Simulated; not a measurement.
# puckered SnSe 3 layers, AB: dipole of the cell against applied field, fitted and tested on a withheld row

System: puckered SnSe 3 layers, AB, 6 Sn and 6 Se in the cell. Cell as run: a = 4.311, b = 4.232, c = 32.414 Å, angles 90.0, 90.0, 90.0°, 12 atoms. From the study “3-layer puckered SnSe (AB) in a perpendicular field”.

Method: plane-wave DFT, PBE-D3(BJ), built-in PAW; response to a field along the normal, atoms held. The program's warnings: xc potential rough in thin density. Semilocal functionals give gaps that are too small, and excitons are not included. Spin-orbit coupling is left out, which matters for the bands of elements this heavy.

Computed values, one withheld:

| applied field (V/Å) | dipole of the cell (e·Å) |
| --- | --- |
| -0.25 | -0.4140 |
| -0.03 | -0.0497 |
| 0 | 0.0000 |
| 0.03 | 0.0497 |
| 0.15 | ? |
| 0.25 | 0.4140 |

**Question.** Fit the rows given and predict the dipole of the cell at applied field = 0.15 V/Å.

**Law.** In a weak field the induced dipole is proportional to the field, so the points should lie on a straight line whose intercept is the permanent dipole. In symbols, p = c0 + c1 F, with dipole of the cell in e·Å.

**Fit.** Least squares on 5 rows: the means are 0 for F and 0 for the value; the sums about the means are Sxx = 0.1268 and Sxy = 0.209982. So c1 = Sxy/Sxx = 1.65601 and c0 = 0 − c1 × 0 = 0.

```csv
applied field (V/Å),computed,fit,computed − fit
-0.25,-0.4140,-0.41400,0.00000
-0.03,-0.0497,-0.04968,-0.00002
0,0.0000,0.00000,0.00000
0.03,0.0497,0.04968,0.00002
0.25,0.4140,0.41400,0.00000
```

The slope, 1.66 e Å²/V, is the response of the cell; times 14.40 eV Å it is a polarisability volume α of 23.8 Å³. Over the cell's area of 18.24 Å², 4πα/A = 16.4 Å, which in a slab model is d (1 − 1/ε).

**Prediction.** At applied field = 0.15 V/Å the law predicts 0.24840 e·Å. The computed value is 0.2484 e·Å, within one unit of its last digit of the prediction. The row lies between fitted rows, so this is an interpolation. The miss is of the size of the rounding of the printed values.

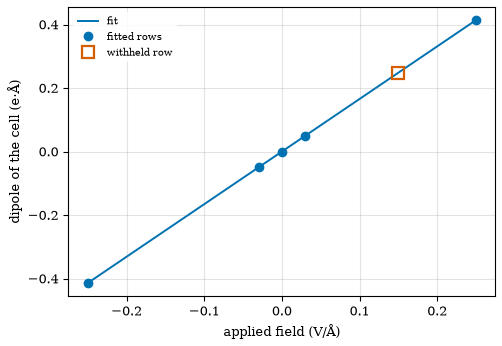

The rows, the fitted law and the withheld row.

Wall times in the study that this comes from, which may hold more runs than are used here (PBE-D3(BJ), SnSe, 12 atoms, k-mesh 10×10×1, cutoff 420 eV), all on 4 threads of Arm Neoverse V1, shared host:

| run | runs | wall time |
| --- | --- | --- |
| SCF, bands and DOS | 2 | 4.1 to 4.4 min each |
| SCF and bands | 4 | 4.1 to 4.3 min each |

[Logs are printed without paths, hosts, clocks, repeated set-up lines and the standing remarks that a program may print on its own settings, such as how far it seeks lower states.]

[Hosts, paths, dates, database ids (printed as entryN), source tags and the programs' standing remarks are cut or masked in the printed files.]

[Maps of the electrostatic potential energy from the program leave out the sawtooth potential of an applied field or a dipole correction, so their vacuum need not be flat; planar profiles and work functions include it.]
